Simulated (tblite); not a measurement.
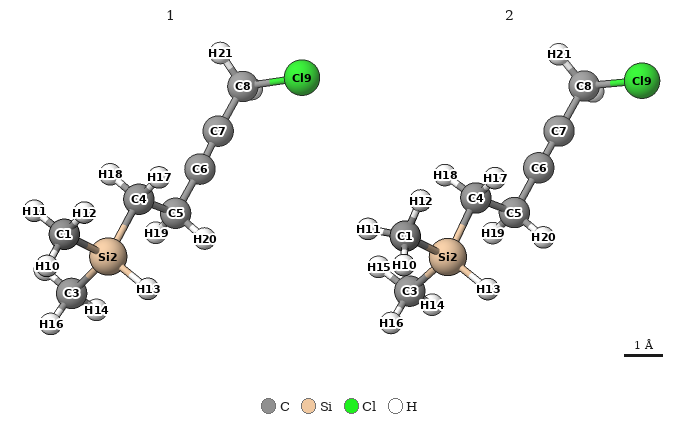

Two geometries of C$_{7}$H$_{13}$ClSi, drawn at one scale. One is the start of a relaxation, the other its converged end. The picture is a ball-and-stick view, seen from a free direction.

These are results of GFN2-xTB geometry optimisation, gas phase (tblite), not measurements. 

### Which of the two is the end point?

Structure 1 is the relaxed one. Over 84 geometry steps the energy falls by 11.3 kcal/mol. The largest move after the best rigid fit is that of an H atom, 0.56 Å. Largest moves by element: H 0.56 Å, C 0.13 Å, Si 0.10 Å, Cl 0.09 Å. Some distances before and after: C–Si 1.840 → 1.904 Å, C–Si 1.866 → 1.910 Å, C–C 1.479 → 1.439 Å, C–H 1.119 → 1.086 Å. Bond angles that change, for instance: Cl–C–H 113.1° → 106.4°, Si–C–C 107.6° → 112.9°, H–C–H 111.4° → 106.2°. Among other motions, groups turn about C–Si by about 30°. The run took 1.6 s on 1 thread of Arm Neoverse N1, on a shared host.
